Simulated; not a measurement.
Run report: InHCl (charge −1), geometry relaxation

- system: InHCl, charge −1
- method: PBE0/def2-SVP, RKS, core potentials def2-SVP

The geometry comes from this level: PBE0-D4/def2-TZVP. Figures and captions count atoms from 1; the log counts them from 0 in places.

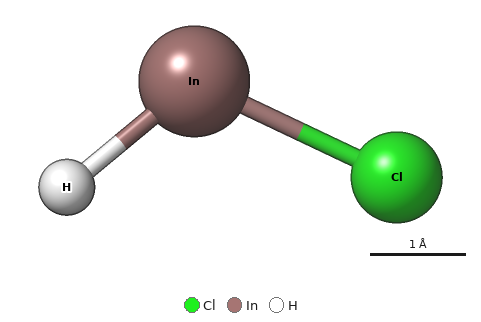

The starting structure (ball-and-stick view, seen on its broad side). Sticks mark near contacts.

### Summary

```csv
quantity,value
outcome,converged
total energy,−650.713441 hartree
basis functions,49
largest force,0.003 eV/Å
SCF solution under orbital rotations,stable
hardware,"1 thread of Arm Neoverse V2, 24 GiB of memory available, shared host"
wall time,7.8 s
peak memory,0.1 GiB
```

### The input
```yaml
crystal:
  periodic: [false, false, false]
  atoms:
    - {symbol: Cl, position_ang: [-1.649800, 0.396800, -0.867400]}
    - {symbol: In, position_ang: [0.409500, 0.542400, 0.286100]}
    - {symbol: H, position_ang: [1.229400, -1.003900, 0.568100]}
basis:
  gaussian: {orbitals: def2-SVP}
total_charge: -1
hamiltonian: {xc: pbe0}
relax: {}
```

Command:
```bash
dft run run.yaml --threads 1 --pin off --max-ram 3480MiB --events-out events.jsonl --progress --plain --runs-dir runs
```

### Output
```
The last accepted step is kept in runs//last_step.txt (removed where the run ends without a failure and the disk answers)
Functional definition: PBE0
  name "PBE0"
  parameter a = 0.25
  parameter kappa = 0.804
  parameter beta = 0.06672455060314922
  exchange = (1 - a)*pbe_x(kappa = kappa, mu = beta*pi^2/3) + a*exact_x
  correlation = pbe_c(beta = beta)
592 factors; integrals over basis functions are off by at most 3.1e-4 eV
mean field evaluation 1: about -17704.2725 eV, gradient 2.4e1 eV
mean field evaluation 2: about -17704.4120 eV, gradient 2.4e1 eV
mean field evaluation 4: about -17706.3367 eV, gradient 6.1e-1 eV
mean field evaluation 8: about -17706.3383 eV, gradient 2.9e-3 eV
mean field -17706.33831500 eV, -650.6959312892 hartree, gradient 4.2e-5 eV, S^2 0.000000; 0 other end points of the search recorded, 0 dependent functions left out
the calculation of the forces begins
reference -17706.33834075 eV, -650.6959322353 hartree; 20, 20 occupied and 29, 29 virtual orbitals, 592 factors
relax step   1: F+E_penalty+E_count = -17706.33831500 eV  Δ(F+E_penalty+E_count) = +0.000e0 eV  max|allowed force component| = 2.030e0 eV/Å  Δτ_max = 0.0000 Å  (24 SCF iters, accepted)
these checks for a lower state are left out or cut short: starts, cluster_reference, orbital_swaps, neighbouring_geometries, increment
592 factors; integrals over basis functions are off by at most 2.8e-4 eV
mean field evaluation 16: about -17706.7680 eV, gradient 2.9e-1 eV
mean field -17706.78104060 eV, -650.7122011546 hartree, gradient 7.6e-6 eV, S^2 0.000000; 0 other end points of the search recorded, 0 dependent functions left out
the calculation of the forces begins
reference -17706.78106697 eV, -650.7122021239 hartree; 20, 20 occupied and 29, 29 virtual orbitals, 592 factors
relax step   2: F+E_penalty+E_count = -17706.78104060 eV  Δ(F+E_penalty+E_count) = -4.427e-1 eV  max|allowed force component| = 3.566e-1 eV/Å  Δτ_max = 0.1911 Å  (28 SCF iters, accepted)
these checks for a lower state are left out or cut short: starts, cluster_reference, orbital_swaps, neighbouring_geometries, increment
592 factors; integrals over basis functions are off by at most 2.8e-4 eV
mean field -17706.81275559 eV, -650.7133666592 hartree, gradient 2.1e-5 eV, S^2 0.000000; 0 other end points of the search recorded, 0 dependent functions left out
the calculation of the forces begins
reference -17706.81278167 eV, -650.7133676176 hartree; 20, 20 occupied and 29, 29 virtual orbitals, 592 factors
relax step   3: F+E_penalty+E_count = -17706.81275559 eV  Δ(F+E_penalty+E_count) = -3.171e-2 eV  max|allowed force component| = 1.411e-1 eV/Å  Δτ_max = 0.1293 Å  (28 SCF iters, accepted)
these checks for a lower state are left out or cut short: starts, cluster_reference, orbital_swaps, neighbouring_geometries, increment
592 factors; integrals over basis functions are off by at most 2.8e-4 eV
mean field evaluation 32: about -17706.8026 eV, gradient 1.8e-3 eV
mean field -17706.81471051 eV, -650.7134385013 hartree, gradient 2.4e-5 eV, S^2 0.000000; 0 other end points of the search recorded, 0 dependent functions left out
the calculation of the forces begins
reference -17706.81473661 eV, -650.7134394602 hartree; 20, 20 occupied and 29, 29 virtual orbitals, 592 factors
relax step   4: F+E_penalty+E_count = -17706.81471051 eV  Δ(F+E_penalty+E_count) = -1.955e-3 eV  max|allowed force component| = 1.807e-2 eV/Å  Δτ_max = 0.0176 Å  (29 SCF iters, accepted)
these checks for a lower state are left out or cut short: starts, cluster_reference, orbital_swaps, neighbouring_geometries, increment
592 factors; integrals over basis functions are off by at most 2.8e-4 eV
mean field -17706.81474965 eV, -650.7134399394 hartree, gradient 5.4e-6 eV, S^2 0.000000; 0 other end points of the search recorded, 0 dependent functions left out
the calculation of the forces begins
reference -17706.81477574 eV, -650.7134408983 hartree; 20, 20 occupied and 29, 29 virtual orbitals, 592 factors
relax step   5: F+E_penalty+E_count = -17706.81474965 eV  Δ(F+E_penalty+E_count) = -3.913e-5 eV  max|allowed force component| = 2.229e-3 eV/Å  Δτ_max = 0.0024 Å  (23 SCF iters, accepted)
```

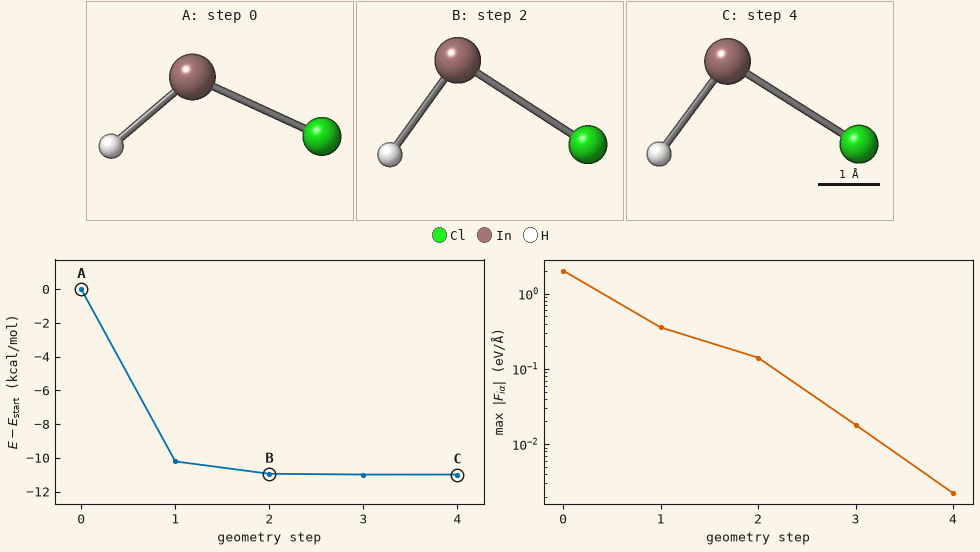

Frames of the relaxation (ball-and-stick view, seen at a tilt) above the curves, on which the letters mark them (the first geometry is step 0 here and step 1 in the log).

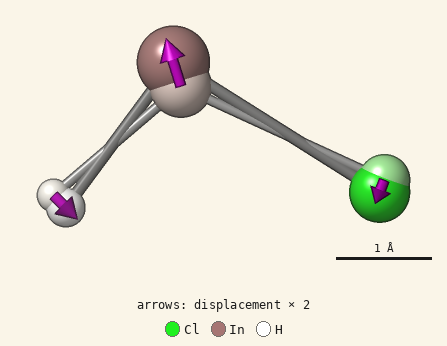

Start (faint) and end (solid) with the displacements as pink arrows, magnified 2 times (ball-and-stick view, seen at a tilt). The two geometries are laid on each other by the best rigid fit. In2 moves most after the best rigid fit: 0.27 Å. Largest moves by element: In 0.27 Å, H 0.18 Å, Cl 0.14 Å. Among the contacts that change: Cl1–In2 2.365 → 2.575 Å, In2–H3 1.773 → 1.911 Å. Among the angles that change: Cl1–In2–H3 115.3° → 94.7°. The energy falls by 11.0 kcal/mol in 4 geometry steps. The largest force component goes from 2 to 0.0022 eV/Å. (Atoms are counted from 1 in the order of the input.)

```
592 factors; integrals over basis functions are off by at most 2.8e-4 eV
mean field -17706.81474965 eV, -650.7134399394 hartree, gradient 5.4e-6 eV, S^2 0.000000; 1 other end points of the search recorded, 0 dependent functions left out
the calculation of the forces begins
reference -17706.81477574 eV, -650.7134408983 hartree; 20, 20 occupied and 29, 29 virtual orbitals, 592 factors
Total energy: -17706.81477574 eV, -650.7134408983 hartree
Atom 0 at    -1.642692     0.258677    -0.878736 Å, force     0.002229    -0.000481     0.001178 eV/Å
Atom 1 at     0.545407     0.753557     0.384497 Å, force    -0.000862    -0.000159    -0.000494 eV/Å
Atom 2 at     1.086385    -1.076934     0.481039 Å, force    -0.001367     0.000640    -0.000684 eV/Å
Dipole moment:     0.267709     0.240572     0.174445 e Å
```

### Trajectory as extended XYZ (Å, eV, eV/Å), 5 frames, from step=1 to step=5
```
3
Properties=species:S:1:pos:R:3:forces:R:3 step=1 energy=-17706.33832
Cl   -1.6498    0.3968   -0.8674   -1.6677  -0.6343  -0.9912
In    0.4095    0.5424    0.2861    1.6156   2.0295   1.1166
H     1.2294   -1.0039    0.5681    0.0520  -1.3952  -0.1254
3
Properties=species:S:1:pos:R:3:forces:R:3 step=2 energy=-17706.78104
Cl   -1.6877    0.3261   -0.8962   -0.1634  -0.1969  -0.1120
In    0.4925    0.7023    0.3496    0.3566   0.2269   0.2221
H     1.1843   -1.0931    0.5333   -0.1933  -0.0300  -0.1101
3
Properties=species:S:1:pos:R:3:forces:R:3 step=3 energy=-17706.81276
Cl   -1.6304    0.2475   -0.8732   -0.0221   0.0308  -0.0088
In    0.5485    0.7705    0.3881    0.0107  -0.1411  -0.0097
H     1.0710   -1.0828    0.4719    0.0114   0.1103   0.0185
3
Properties=species:S:1:pos:R:3:forces:R:3 step=4 energy=-17706.81471
Cl   -1.6406    0.2583   -0.8776   -0.0154  -0.0029  -0.0088
In    0.5441    0.7547    0.3839    0.0181  -0.0087   0.0090
H     1.0856   -1.0777    0.4805   -0.0026   0.0116  -0.0002
3
Properties=species:S:1:pos:R:3:forces:R:3 step=5 energy=-17706.81475
Cl   -1.6427    0.2587   -0.8787    0.0022  -0.0005   0.0012
In    0.5454    0.7536    0.3845   -0.0009  -0.0002  -0.0005
H     1.0864   -1.0769    0.4810   -0.0014   0.0006  -0.0007
```

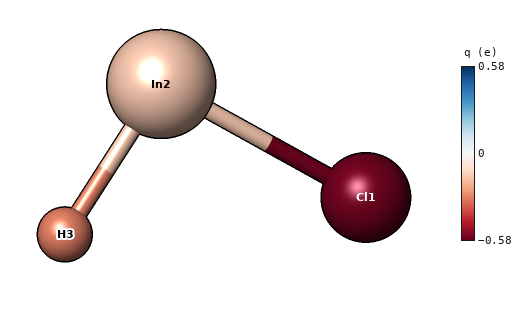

Mulliken charges, as the colour of each atom (ball-and-stick view, seen at a tilt; atoms are numbered from 1 in the order of the input). By element: Cl −0.56, In −0.15 and H −0.29 e.
